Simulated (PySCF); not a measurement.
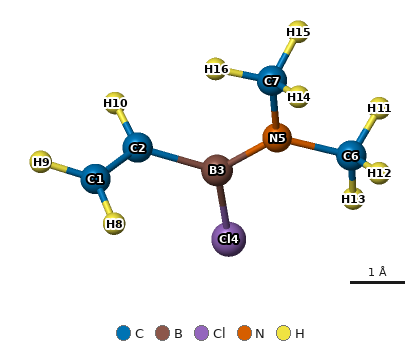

Fig. 1: The structure as given in the input (ball-and-stick view, seen at a tilt; atoms are numbered from 1 in the order of the input).

# Run report: C4H9BClN, NMR shielding calculation

C4H9BClN, SMILES C=CB(Cl)N(C)C, computed with GIAO BHandHLYP/pcSseg-1 NMR shielding, non-relativistic, gas phase (PySCF 2.14.0).

The geometry comes from this level: GFN2-xTB. Figures and captions count atoms from 1; the log counts them from 0 in places.

Input
```
{"job": {"kind": "nmr", "xc": "BHandHLYP", "basis": "pcSseg-1", "pop": false}, "charge": 0, "multiplicity": 1}
C      2.704522     0.217833    -0.370559
C      1.650310    -0.517137    -0.691103
B      0.194687     0.021450    -0.946651
Cl    -0.184133     0.610560    -2.550656
N     -0.788557     0.022365     0.028608
C     -2.149565     0.481125    -0.154671
C     -0.553456    -0.442844     1.379227
H      2.627721     1.283948    -0.228242
H      3.688473    -0.203891    -0.235672
H      1.804027    -1.584308    -0.826176
H     -2.851311    -0.332375     0.049056
H     -2.365234     1.304599     0.531633
H     -2.289972     0.823850    -1.176092
H     -0.743613     0.361929     2.094595
H     -1.221365    -1.276325     1.614021
H      0.477466    -0.770778     1.482682
```

The first line tells a small driver script what to run in PySCF; the rest is the geometry in Å.

Machine: 1 CPU thread, shared host.

Launch command:
```bash
OMP_NUM_THREADS=1 python <driver script> task.json out
```

The program's output
```
coarse grid: 13696 points
cycle   1  E = -697.4422000314  dE =  9.578e-01  |g| = 3.284e-01  |ddm| = 3.346e+00
cycle   2  E = -697.4678212468  dE = -2.562e-02  |g| = 1.842e-01  |ddm| = 4.897e-01
cycle   3  E = -697.4754879229  dE = -7.667e-03  |g| = 4.327e-02  |ddm| = 1.873e-01
cycle   4  E = -697.4758715963  dE = -3.837e-04  |g| = 1.626e-02  |ddm| = 3.913e-02
cycle   5  E = -697.4759248724  dE = -5.328e-05  |g| = 4.428e-03  |ddm| = 1.390e-02
cycle   6  E = -697.4759289792  dE = -4.107e-06  |g| = 8.543e-04  |ddm| = 3.723e-03
final grid: 127128 points
cycle   7  E = -697.5069482213  dE = -1.953e-05  |g| = 3.413e-03  |ddm| = 1.401e-02
cycle   8  E = -697.5069492014  dE = -9.801e-07  |g| = 2.815e-03  |ddm| = 4.814e-03
cycle   9  E = -697.5069511301  dE = -1.929e-06  |g| = 2.745e-04  |ddm| = 2.179e-03
cycle  10  E = -697.5069511419  dE = -1.174e-08  |g| = 1.562e-04  |ddm| = 2.738e-04
cycle  11  E = -697.5069511469  dE = -5.068e-09  |g| = 1.232e-05  |ddm| = 1.055e-04
cycle  12  E = -697.5069511470  dE = -4.547e-11  |g| = 3.646e-06  |ddm| = 1.677e-05
```

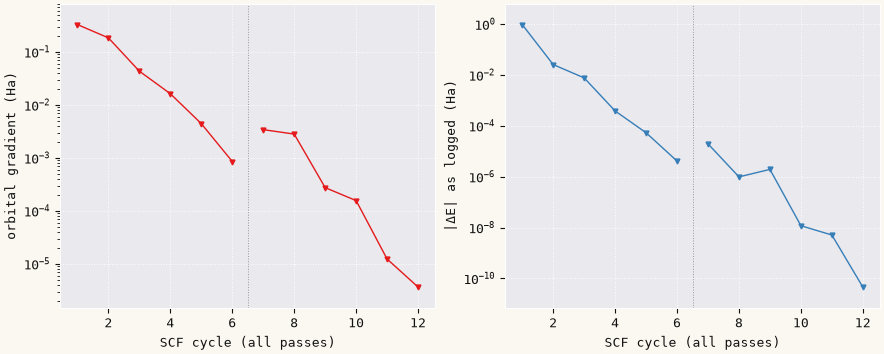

Fig. 2: Convergence of the self-consistent field: orbital gradient and size of the energy change against the SCF cycle. The dotted line marks the change from a coarse to the final integration grid. The first 6 cycles use a coarse grid, the final grid takes over at cycle 7, and the field converges after 12 cycles in all.

```
converged SCF energy = -697.5069511470

GIAO shielding tensors (ppm)
atom      isotropic    diamagn.    paramagn.     s11        s22        s33       span
  0 C       53.420     253.834    -200.414    -73.966     64.509    169.718    243.684
  1 C       38.299     260.671    -222.372    -93.812     39.436    169.273    263.085
  2 B       66.614     193.557    -126.943     35.683     67.896     96.263     60.580
  3 Cl     851.539    1149.929    -298.390    668.182    917.002    969.432    301.251
  4 N      152.416     325.825    -173.409     40.156    196.676    220.416    180.260
  5 C      146.722     242.790     -96.068    126.322    131.710    182.133     55.812
  6 C      144.480     245.877    -101.398    125.521    126.398    181.520     55.999
  7 H       26.407      32.389      -5.982     22.299     25.658     31.263      8.964
  8 H       26.074      28.785      -2.712     22.874     25.470     29.877      7.003
  9 H       25.485      31.618      -6.133     22.914     26.040     27.502      4.588
 10 H       29.422      28.630       0.792     25.409     26.849     36.009     10.600
 11 H       29.403      29.037       0.367     25.476     26.860     35.875     10.399
 12 H       27.620      29.605      -1.986     21.375     30.681     30.803      9.428
 13 H       29.291      30.767      -1.476     25.571     26.724     35.579     10.007
 14 H       29.348      30.333      -0.985     25.492     26.765     35.786     10.294
 15 H       28.152      31.977      -3.825     22.572     29.802     32.082      9.510
```

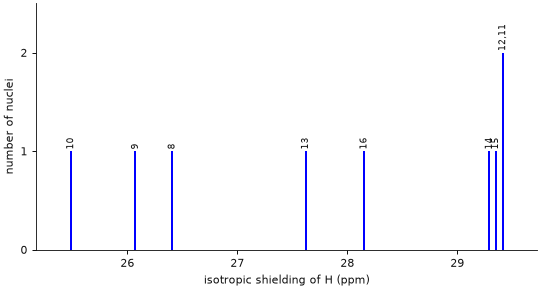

Fig. 3: Isotropic shieldings of the hydrogen nuclei in this fixed geometry, labelled by atom number; shielding grows to the right, so chemical shift grows to the left. The least shielded is H10 (25.5 ppm), the most shielded H11 (29.4 ppm).

Results in brief

```csv
quantity,value
outcome,converged
total energy,−697.506951 hartree
HOMO,−8.50 eV
LUMO,1.26 eV
dipole moment,2.81 D
"isotropic shielding, C",38.3 to 146.7 ppm
"isotropic shielding, B",66.6 ppm
"isotropic shielding, Cl",851.5 ppm
"isotropic shielding, N",152.4 ppm
"isotropic shielding, H",25.5 to 29.4 ppm
wall time,15 s
peak memory,0.8 GiB
```

Hardware used: one thread of Arm Neoverse V2. The machine was shared with other jobs.
